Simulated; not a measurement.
# C$_{2}$H$_{6}$ClFSi$_{2}$: nudged elastic band

C$_{2}$H$_{6}$ClFSi$_{2}$, computed with RKS PBE-D4/6-31G.

One setting was made poor on purpose. It belongs to a series of runs on one base structure; here: band between the two ends. Figures and captions count atoms from 1; the log counts them from 0 in places.

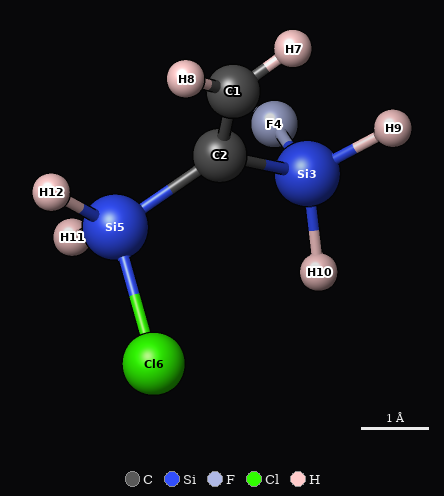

**Figure 1.** The input geometry (ball-and-stick view, seen at a tilt; atoms are numbered from 1 in the order of the input). Bond lengths as drawn: Cl–Si 2.21 Å, C–C 1.36 Å, C–H 1.10 Å, C–Si 1.90 Å, F–Si 1.72 Å and H–Si 1.51 Å.

## Input
```yaml
crystal:
  periodic: [false, false, false]
  atoms:
    - { symbol: C, position_ang: [1.331357, -0.532635, -0.940425] }
    - { symbol: C, position_ang: [0.252801, -0.12205, -0.224679] }
    - { symbol: Si, position_ang: [-0.680064, -1.371615, 0.85938] }
    - { symbol: F, position_ang: [-2.1204, -1.894102, 0.074362] }
    - { symbol: Si, position_ang: [-0.293056, 1.693528, -0.28901] }
    - { symbol: Cl, position_ang: [0.177199, 2.63822, 1.650767] }
    - { symbol: H, position_ang: [1.67478, -1.576059, -0.927115] }
    - { symbol: H, position_ang: [1.921575, 0.149188, -1.567194] }
    - { symbol: H, position_ang: [0.204969, -2.587007, 1.040977] }
    - { symbol: H, position_ang: [-1.094477, -0.73427, 2.163441] }
    - { symbol: H, position_ang: [-1.783468, 1.84252, -0.45891] }
    - { symbol: H, position_ang: [0.485584, 2.439182, -1.347494] }
basis:
  gaussian: { orbitals: "6-31G" }
hamiltonian:
  xc: pbe
  dispersion: d4
neb:
  order_check: false
  images: 5
  f_tol: 0.05
  max_iterations: 49
  initial_path: linear
  final_atoms:
    - { symbol: C, position_ang: [1.3563858, -0.53282722, -0.91229874] }
    - { symbol: C, position_ang: [0.26624552, -0.117726, -0.21632459] }
    - { symbol: Si, position_ang: [-0.73142446, -1.37760185, 0.80032177] }
    - { symbol: F, position_ang: [-0.20733931, -1.45584693, 2.43518375] }
    - { symbol: Si, position_ang: [-0.28647399, 1.69364921, -0.3260288] }
    - { symbol: Cl, position_ang: [-0.20804217, 2.62589283, 1.66680068] }
    - { symbol: H, position_ang: [1.68730922, -1.58046131, -0.90498241] }
    - { symbol: H, position_ang: [1.96751339, 0.1482905, -1.51974906] }
    - { symbol: H, position_ang: [-2.19173063, -0.98719778, 0.80978448] }
    - { symbol: H, position_ang: [-0.4929409, -2.74866402, 0.20012719] }
    - { symbol: H, position_ang: [-1.72637177, 1.81237885, -0.76457995] }
    - { symbol: H, position_ang: [0.6436693, 2.46501374, -1.23415431] }
```

Launch command:
```bash
dft run input.yaml --threads 1 --pin off --max-ram 2048MiB --backend cpu --events-out ev --progress --plain --runs-dir out
```

## What the program printed
```
Engine: dft, aarch64-unknown-linux-gnu
Functional definition: PBE
  parameter kappa = 0.804
  parameter beta = 0.06672455060314922
  exchange = pbe_x(kappa = kappa, mu = beta*pi^2/3)
  correlation = pbe_c(beta = beta)
1015 factors; integrals over basis functions are off by at most 2.0e-4 eV
mean field evaluation 1: about -33138.2038 eV, gradient 5.3e1 eV
mean field evaluation 2: about -33123.3824 eV, gradient 9.6e1 eV
mean field evaluation 4: about -33144.6685 eV, gradient 7.9e0 eV
mean field evaluation 8: about -33144.7967 eV, gradient 3.1e-1 eV
mean field evaluation 16: about -33144.7970 eV, gradient 1.5e-5 eV
mean field -33144.79697901 eV, -1218.0488226281 hartree, gradient 1.5e-5 eV, S^2 0.000000; 0 other end points of the search recorded, 0 dependent functions left out
the calculation of the forces begins
reference -33144.79702081 eV, -1218.0488241644 hartree; 36, 36 occupied and 42, 42 virtual orbitals, 1015 factors
1015 factors; integrals over basis functions are off by at most 2.0e-4 eV
mean field evaluation 32: about -33144.7562 eV, gradient 1.7e-5 eV
mean field -33144.75622674 eV, -1218.0473250102 hartree, gradient 1.7e-5 eV, S^2 0.000000; 0 other end points of the search recorded, 0 dependent functions left out
[... from here on the field's lines of each further geometry are left out, up to the last ...]
NEB iter   1: max|band force component| = 9.531e-1 eV/Å  barrier→ = 0.3238 eV  barrier← = 0.2842 eV  Δτ_max = 0.2000 Å  (181 SCF iters)
NEB iter   2: max|band force component| = 3.338e-1 eV/Å  barrier→ = 0.1325 eV  barrier← = 0.0929 eV  CI = image 3  Δτ_max = 0.1987 Å  (144 SCF iters)
NEB iter   3: max|band force component| = 6.002e-1 eV/Å  barrier→ = 0.1615 eV  barrier← = 0.1219 eV  CI = image 4  Δτ_max = 0.0991 Å  (143 SCF iters)
NEB iter   4: max|band force component| = 2.202e-1 eV/Å  barrier→ = 0.0942 eV  barrier← = 0.0546 eV  CI = image 4  Δτ_max = 0.0421 Å  (135 SCF iters)
NEB iter   5: max|band force component| = 1.209e-1 eV/Å  barrier→ = 0.0886 eV  barrier← = 0.0490 eV  CI = image 4  Δτ_max = 0.0999 Å  (139 SCF iters)
NEB iter   6: max|band force component| = 1.152e-1 eV/Å  barrier→ = 0.0804 eV  barrier← = 0.0408 eV  CI = image 4  Δτ_max = 0.0709 Å  (137 SCF iters)
NEB iter   7: max|band force component| = 9.040e-2 eV/Å  barrier→ = 0.0751 eV  barrier← = 0.0355 eV  CI = image 4  Δτ_max = 0.1001 Å  (140 SCF iters)
NEB iter   8: max|band force component| = 8.743e-2 eV/Å  barrier→ = 0.0702 eV  barrier← = 0.0306 eV  CI = image 4  Δτ_max = 0.1001 Å  (133 SCF iters)
NEB iter   9: max|band force component| = 7.293e-2 eV/Å  barrier→ = 0.0685 eV  barrier← = 0.0290 eV  CI = image 4  Δτ_max = 0.0645 Å  (139 SCF iters)
NEB iter  10: max|band force component| = 7.805e-2 eV/Å  barrier→ = 0.0677 eV  barrier← = 0.0281 eV  CI = image 4  Δτ_max = 0.0322 Å  (138 SCF iters)
NEB iter  11: max|band force component| = 6.120e-2 eV/Å  barrier→ = 0.0679 eV  barrier← = 0.0283 eV  CI = image 4  Δτ_max = 0.0169 Å  (139 SCF iters)
the calculation of the forces begins
reference -33144.74035825 eV, -1218.0467418539 hartree; 36, 36 occupied and 42, 42 virtual orbitals, 1015 factors
1015 factors; integrals over basis functions are off by at most 2.1e-4 eV
mean field evaluation 576: about -33144.7249 eV, gradient 4.2e-4 eV
mean field -33144.72494970 eV, -1218.0461756000 hartree, gradient 2.1e-5 eV, S^2 0.000000; 1 other end points of the search recorded, 0 dependent functions left out
the calculation of the forces begins
reference -33144.72499213 eV, -1218.0461771591 hartree; 36, 36 occupied and 42, 42 virtual orbitals, 1015 factors
NEB iter  12: max|band force component| = 4.285e-2 eV/Å  barrier→ = 0.0679 eV  barrier← = 0.0283 eV  CI = image 4  Δτ_max = 0.0000 Å  (250 SCF iters)
```

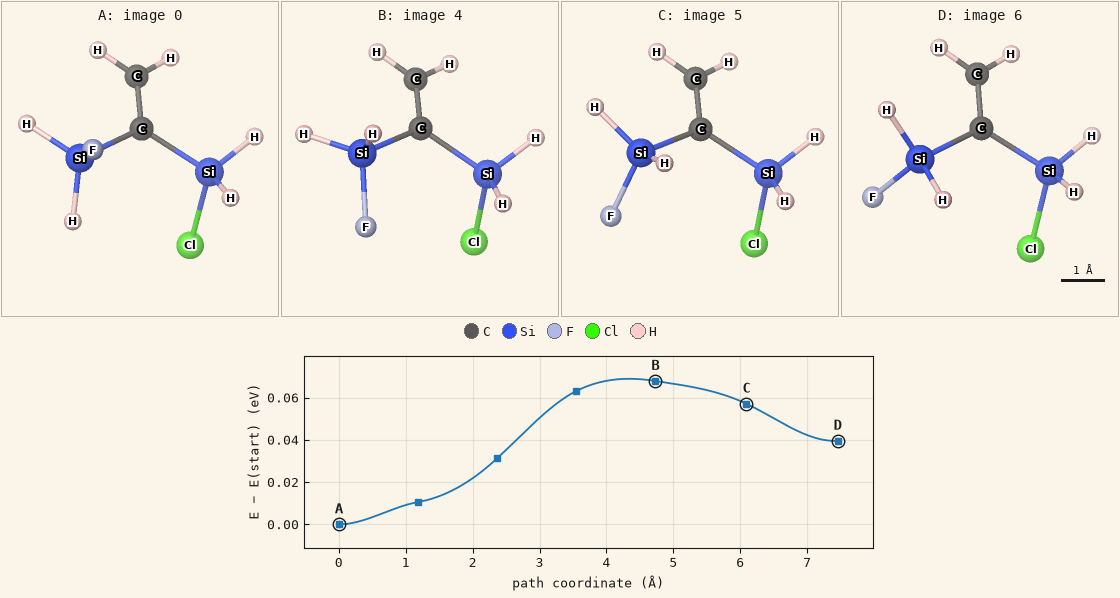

**Figure 2.** Images of the last band (counted from 0; ball-and-stick, seen at a tilt) above the energy along the path; the line is a cubic interpolation that uses the forces. The highest image is number 4, 0.068 eV above the start and 0.028 eV above the end (the climbing image); the end lies 0.040 eV above the start. The path is 7.45 Å long. The band converged in 12 iterations.

```
Total energy: -33145.06522965 eV, -1218.0586806576 hartree
Atom 0 at     1.738597     0.082286     0.119084 Å, force     0.029761     0.009516    -0.011120 eV/Å
Atom 1 at     0.394389    -0.051705     0.003714 Å, force    -0.032669     0.010030    -0.013252 eV/Å
Atom 2 at    -0.557652    -1.414358     0.920087 Å, force    -0.001914     0.001751     0.006656 eV/Å
Atom 3 at    -2.125703    -0.776735     1.225810 Å, force     0.010248    -0.006411     0.002119 eV/Å
Atom 4 at    -0.591426     1.148855    -1.097191 Å, force     0.008575    -0.007262     0.002444 eV/Å
Atom 5 at    -1.381859     2.812125     0.107482 Å, force    -0.001797     0.002685     0.001494 eV/Å
Atom 6 at     2.346434    -0.566838     0.764319 Å, force    -0.009875    -0.005163     0.007214 eV/Å
Atom 7 at     2.301762     0.850790    -0.427344 Å, force    -0.005133    -0.003392     0.006474 eV/Å
Atom 8 at    -0.746117    -2.641829     0.052849 Å, force    -0.001472    -0.000421    -0.000805 eV/Å
Atom 9 at     0.130349    -1.759511     2.223579 Å, force     0.000754    -0.000296    -0.001904 eV/Å
Atom 10 at    -1.774940     0.484791    -1.751493 Å, force     0.002953     0.001801     0.000771 eV/Å
Atom 11 at     0.342965     1.777028    -2.106797 Å, force     0.000570    -0.002839    -0.000090 eV/Å
Dipole moment:     0.788719    -0.594488    -0.297613 e Å
this run last wrote the band of iteration 12 to [file]
```

## The last band as extended XYZ (Å, eV, eV/Å)
```
12
Properties=species:S:1:pos:R:3:forces:R:3 image=0 energy=-33145.13310
C     1.3314   -0.5326   -0.9404    0.0005   0.0028   0.0010
C     0.2528   -0.1221   -0.2247    0.0080  -0.0004  -0.0029
Si   -0.6801   -1.3716    0.8594   -0.0042  -0.0026   0.0046
F    -2.1204   -1.8941    0.0744   -0.0030  -0.0022   0.0013
Si   -0.2931    1.6935   -0.2890   -0.0026   0.0031   0.0001
Cl    0.1772    2.6382    1.6508    0.0002   0.0004  -0.0006
H     1.6748   -1.5761   -0.9271    0.0014   0.0005  -0.0013
H     1.9216    0.1492   -1.5672    0.0011  -0.0019  -0.0018
H     0.2050   -2.5870    1.0410   -0.0004   0.0001  -0.0008
H    -1.0945   -0.7343    2.1634   -0.0011  -0.0005  -0.0004
H    -1.7835    1.8425   -0.4589   -0.0002   0.0006   0.0002
H     0.4856    2.4392   -1.3475    0.0002   0.0002   0.0006
12
Properties=species:S:1:pos:R:3:forces:R:3 image=1 energy=-33145.12253
C     1.4735   -0.4847   -0.7858    0.0424  -0.0161  -0.0112
C     0.3101   -0.1213   -0.1896   -0.0165   0.0320  -0.0024
Si   -0.5955   -1.3432    0.9461   -0.0006  -0.0096   0.0094
F    -2.2014   -1.5365    0.3605    0.0018  -0.0016  -0.0006
Si   -0.4116    1.6086   -0.4936   -0.0022  -0.0062   0.0071
Cl   -0.6288    2.6027    1.4656    0.0054  -0.0023  -0.0058
H     1.9034   -1.4888   -0.6648   -0.0155   0.0021   0.0041
H     2.0562    0.1986   -1.4184   -0.0172   0.0021   0.0052
H     0.1240   -2.6741    0.8669    0.0038   0.0031   0.0003
H    -0.6992   -0.8222    2.3593   -0.0041  -0.0032  -0.0054
H    -1.7971    1.5741   -1.0849    0.0018   0.0011  -0.0013
H     0.5432    2.4318   -1.3272    0.0008  -0.0015   0.0006
12
Properties=species:S:1:pos:R:3:forces:R:3 image=2 energy=-33145.10185
C     1.6484   -0.3425   -0.5145   -0.0046   0.0008   0.0026
C     0.3669   -0.1208   -0.1298    0.0078  -0.0049   0.0003
Si   -0.5807   -1.3520    0.9637    0.0050   0.0037   0.0052
F    -2.2411   -1.1045    0.5844   -0.0058  -0.0068  -0.0126
Si   -0.5255    1.4587   -0.6964   -0.0028  -0.0009   0.0006
Cl   -0.9988    2.6633    1.0900    0.0000  -0.0035   0.0049
H     2.1986   -1.2540   -0.2429   -0.0037  -0.0040  -0.0110
H     2.2139    0.3795   -1.1183   -0.0008  -0.0053  -0.0076
H    -0.1881   -2.7688    0.5992    0.0116  -0.0004   0.0103
H    -0.3989   -1.0890    2.4408   -0.0106   0.0114   0.0005
H    -1.8365    1.2024   -1.3893    0.0020   0.0038   0.0010
H     0.4187    2.2725   -1.5528    0.0019   0.0061   0.0059
12
Properties=species:S:1:pos:R:3:forces:R:3 image=3 energy=-33145.06995
C     1.7381   -0.1449   -0.2031   -0.0064   0.0028   0.0041
C     0.3902   -0.1007   -0.0606    0.0140  -0.0098   0.0059
Si   -0.5776   -1.3885    0.9498    0.0043   0.0001  -0.0014
F    -2.2137   -0.8604    0.8696   -0.0053   0.0021  -0.0076
Si   -0.5847    1.3048   -0.8959   -0.0022  -0.0055  -0.0032
Cl   -1.2134    2.7733    0.6211   -0.0021  -0.0016   0.0014
H     2.3614   -0.9259    0.2543    0.0008  -0.0006  -0.0095
H     2.2902    0.6053   -0.7845    0.0002  -0.0031  -0.0045
H    -0.4989   -2.7617    0.3149    0.0061  -0.0016   0.0053
H    -0.1383   -1.4329    2.3967   -0.0086   0.0053   0.0035
H    -1.8326    0.8427   -1.5988    0.0003   0.0067   0.0047
H     0.3562    2.0338   -1.8295   -0.0009   0.0053   0.0012
12
Properties=species:S:1:pos:R:3:forces:R:3 image=4 energy=-33145.06519
C     1.7386    0.0823    0.1191    0.0298   0.0095  -0.0111
C     0.3944   -0.0517    0.0037   -0.0327   0.0100  -0.0133
Si   -0.5577   -1.4144    0.9201   -0.0019   0.0018   0.0067
F    -2.1257   -0.7767    1.2258    0.0102  -0.0064   0.0021
Si   -0.5914    1.1489   -1.0972    0.0086  -0.0073   0.0024
Cl   -1.3819    2.8121    0.1075   -0.0018   0.0027   0.0015
H     2.3464   -0.5668    0.7643   -0.0099  -0.0052   0.0072
H     2.3018    0.8508   -0.4273   -0.0051  -0.0034   0.0065
H    -0.7461   -2.6418    0.0528   -0.0015  -0.0004  -0.0008
H     0.1303   -1.7595    2.2236    0.0008  -0.0003  -0.0019
H    -1.7749    0.4848   -1.7515    0.0030   0.0018   0.0008
H     0.3430    1.7770   -2.1068    0.0006  -0.0028  -0.0001
12
Properties=species:S:1:pos:R:3:forces:R:3 image=5 energy=-33145.07598
C     1.6450    0.2760    0.3582    0.0203  -0.0262  -0.0201
C     0.3465    0.0187    0.0541    0.0068   0.0275  -0.0085
Si   -0.5576   -1.3760    0.9713    0.0004  -0.0117   0.0132
F    -1.9020   -0.7837    1.8589    0.0014   0.0042   0.0070
Si   -0.5116    1.0048   -1.3246   -0.0047   0.0115   0.0133
Cl   -1.7644    2.5966   -0.4606    0.0044  -0.0118  -0.0118
H     2.1803   -0.2722    1.1457   -0.0138   0.0054   0.0132
H     2.2391    1.0336   -0.1705   -0.0150   0.0062   0.0088
H    -1.1039   -2.3778   -0.0232   -0.0062   0.0024  -0.0023
H     0.4218   -2.0006    1.9438    0.0049  -0.0046  -0.0092
H    -1.4406    0.1345   -2.1342   -0.0004  -0.0037  -0.0030
H     0.5243    1.6910   -2.1848    0.0018   0.0007  -0.0007
12
Properties=species:S:1:pos:R:3:forces:R:3 image=6 energy=-33145.09351
C     1.4613   -0.4833   -0.7672    0.0069   0.0035   0.0062
C     0.2905   -0.1130   -0.1866    0.0068  -0.0089  -0.0038
Si   -0.6384   -1.3495    0.9199   -0.0014   0.0016   0.0050
F    -0.2191   -1.1815    2.5781   -0.0022  -0.0031  -0.0010
Si   -0.4363    1.6023   -0.5449   -0.0090   0.0095   0.0005
Cl   -0.5867    2.7601    1.3215    0.0029  -0.0058  -0.0087
H     1.8966   -1.4805   -0.6151   -0.0050   0.0005  -0.0048
H     2.0386    0.1864   -1.4189   -0.0035  -0.0012   0.0009
H    -2.1284   -1.1230    0.8031    0.0041   0.0001  -0.0007
H    -0.2213   -2.7459    0.5042   -0.0004   0.0027   0.0021
H    -1.8484    1.5113   -1.0717    0.0021   0.0010  -0.0001
H     0.4683    2.3615   -1.4883   -0.0013   0.0001   0.0045
```

## Key numbers

- outcome: converged
- highest image above the start: 0.068 eV
- highest image above the end: 0.028 eV
- hardware: 1 thread of Arm Neoverse V2, 24 GiB of memory available, shared host
- wall time: 4.8 min
- peak memory: 0.14 GiB

## Notes

A deliberately poor setting: straight start. Whether the highest image is a saddle point, and of what order, was not checked.
